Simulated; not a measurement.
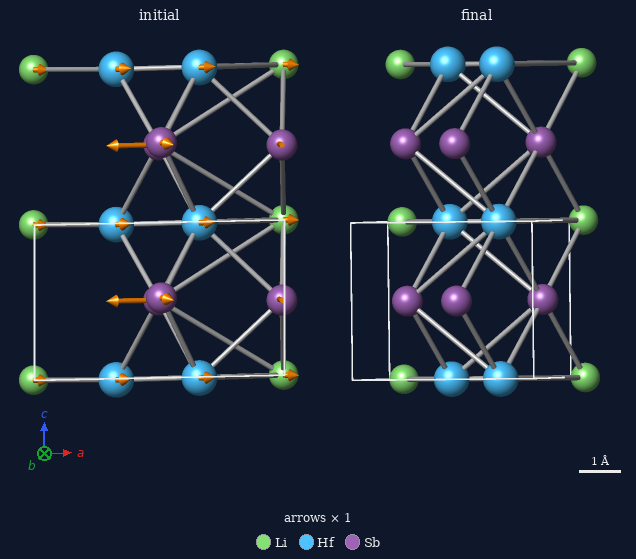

The structure of a crystal of LiHf2Sb3 (built on the YB2Ru3-191 type type) before (left) and after (right) a relaxation, at one scale. The orange arrows give the displacements (the part carried along by the change of the cell is left out), at their true length.

The picture is a ball-and-stick view of the cell of the calculation, repeated 1 × 1 × 2 with one cell outlined, seen along the b axis.

Case: shaken.

Computed with DFT, PBEsol, plane waves, PAW. Set-up: plane-wave cutoff 420 eV; k-point mesh 6 × 6 × 4; occupations fermi dirac; smearing width 0.05 eV; no spin polarisation; cell and atoms relaxed; force threshold 0.01 eV/Å; at most 120 steps.

Describe what moved and what it gained.

The atom that moves furthest relative to the cell is a Sb atom (1.40 Å along [−3 −2 0]). By element the largest moves are Sb 1.40 Å, Hf 0.44 Å, Li 0.41 Å. Cell: a 7.090 → 5.157 Å (−27.3 %), b 7.154 → 6.925 Å (−3.2 %), c 3.828 → 3.880 Å (+1.4 %), α 90.5° → 90.0°, β 88.7° → 90.0°, γ 119.6° → 112.3°. Volume −24.0 %. Among the contacts that change: Sb–Sb 6.096 → 3.302 Å, Sb–Sb 6.117 → 3.334 Å, Hf–Sb 5.814 → 3.226 Å, Hf–Sb 5.717 → 3.225 Å. Among the angles between lasting bonds that change: Hf–Sb–Hf 179.3° → 112.8°, Hf–Sb–Hf 176.6° → 112.4°, Sb–Hf–Sb 135.5° → 179.8°. The space group (tolerance 0.01 Å) goes from P1 (No. 1) to P2/m (No. 10). After 21 accepted moves (24 points after the start) the energy has fallen by 320 meV per atom. Largest force component: 1.8 eV/Å at the start, 0.0034 eV/Å at the end. The pressure goes from 2.40 to −0.02 GPa. The line search rejected the trial steps at points 14, 18 of the run. At 1 point the geometry stayed and the basis and grid were re-selected for the new cell (energy shift of 0.6 meV per atom at most each time). Cost: 13 min on 2 threads of Intel(R) Xeon(R) Platinum 8488C (Sapphire Rapids), on a shared host, peak memory 0.88 GiB.

Limits of the set-up: the k-point mesh is coarse for a cell with partly filled bands.
